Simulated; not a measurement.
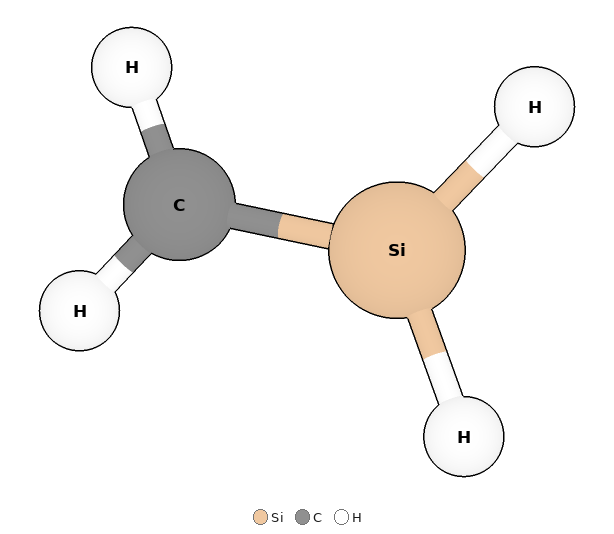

Source: calculation with the program.

Description:

It has 6 atoms: 1 carbon, 4 hydrogen and 1 silicon (CH₄Si). This geometry has C2v symmetry. All atoms lie on one plane. Coordination: 1 Si trigonal planar; 1 C trigonal planar.

The PBE0-D4/def2-TZVP relaxation behind this (6 atoms in its input) took 2.5 s of wall time on 4 threads of Arm Neoverse V2. The host was shared, so the time is rough. The program was a development build.
